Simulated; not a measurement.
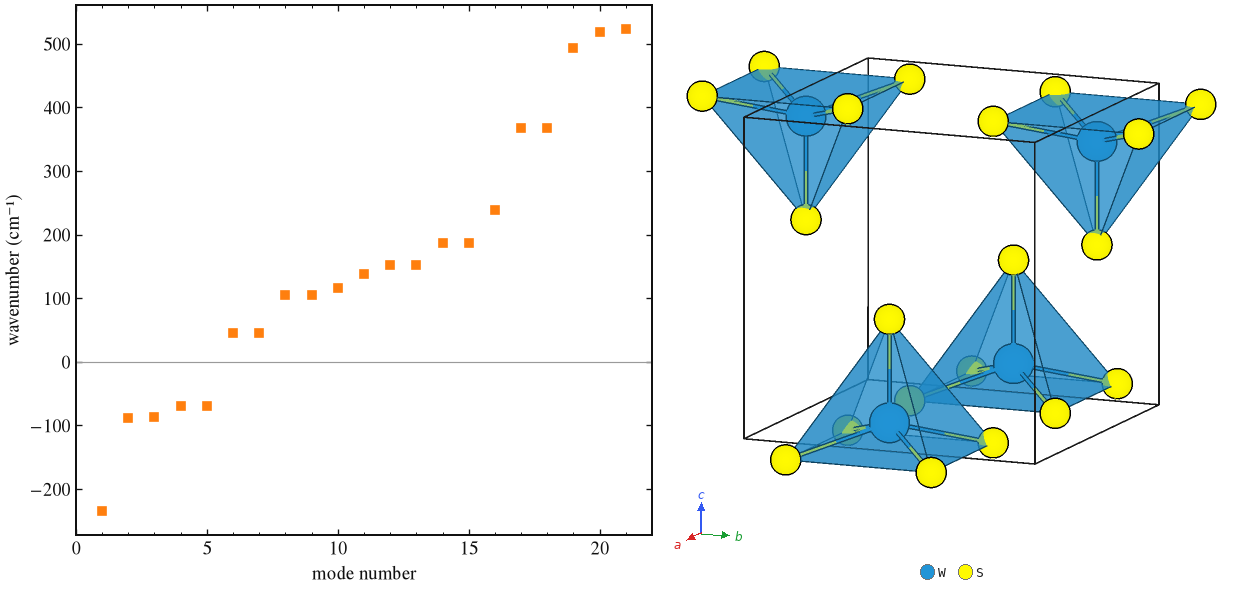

Zone-centre optical phonon frequencies (the three acoustic modes are left out) for WS₃, space group P4/nmm (No. 129) (cell built by us, not taken from a database). Imaginary frequencies are drawn as negative. The conventional cell is drawn beside the plot.

Five modes are imaginary, the softest at 234.2i cm⁻¹, so the structure is dynamically unstable. The highest mode lies at 523.7 cm⁻¹ (without the field of polar modes).

How it was computed, with an electronic-structure code: harmonic phonon frequencies at the zone centre with atoms at rest in the given cell, without the long-range term of polar modes, the three translations left out, imaginary frequencies are negative; plane waves with PAW datasets, Γ-centred k mesh. Level: PBE, no spin polarisation.

- wave cutoff: 420 eV
- k mesh: 6×6×6
- occupations: Gaussian
- smearing width: 0.1 eV
- pressure: 0 GPa
- phonon method: linear response

Structure:
```yaml
crystal:
  lattice:
    - [6.36753, 0.00000, 0.00000]
    - [0.00000, 6.36753, 0.00000]
    - [0.00000, 0.00000, 6.61162]
  atoms:
    - { symbol: W, position: [0.50000, 0.00000, 0.91113] }
    - { symbol: W, position: [0.00000, 0.50000, 0.08887] }
    - { symbol: S, position: [0.25000, 0.75000, 0.00000] }
    - { symbol: S, position: [0.75000, 0.75000, 0.00000] }
    - { symbol: S, position: [0.75000, 0.25000, 0.00000] }
    - { symbol: S, position: [0.25000, 0.25000, 0.00000] }
    - { symbol: S, position: [0.50000, 0.00000, 0.58933] }
    - { symbol: S, position: [0.00000, 0.50000, 0.41067] }
```

Caveats: a crossing between the sampled k points may be missed; weakly bound, no dispersion correction.

Input file:
```
crystal:
  lattice:
    - [6.367533237, 0.0, 0.0]
    - [0.0, 6.367533237, 0.0]
    - [0.0, 0.0, 6.6116163533]
  atoms:
    - { symbol: W, position: [0.5, 0.0, 0.9111335326] }
    - { symbol: W, position: [0.0, 0.5, 0.0888664674] }
    - { symbol: S, position: [0.25, 0.75, 0.0] }
    - { symbol: S, position: [0.75, 0.75, 0.0] }
    - { symbol: S, position: [0.75, 0.25, 0.0] }
    - { symbol: S, position: [0.25, 0.25, 0.0] }
    - { symbol: S, position: [0.5, 0.0, 0.589329113] }
    - { symbol: S, position: [0.0, 0.5, 0.410670887] }
basis:
  ecutwfc: 420
kpoints:
  mp_grid: { grid: [6, 6, 6] }
hamiltonian:
  xc: pbe
scf:
  occupations: { method: gaussian, width: 0.1 }
output:
  eigenvalues: true
phonons:
  method: dfpt
  eigenvectors: true
```

Launched with:
```bash
dft run input.yaml --threads 4 --pin off --max-ram 12288MiB --backend cpu --events-out ev --progress --plain --runs-dir out
```

Time and hardware: the PBE phonon run behind this took 5.8 min of wall time on 4 threads of AMD EPYC (Zen 3), with a peak memory of 3.8 GiB. The host was shared with other jobs. The program was a development build.
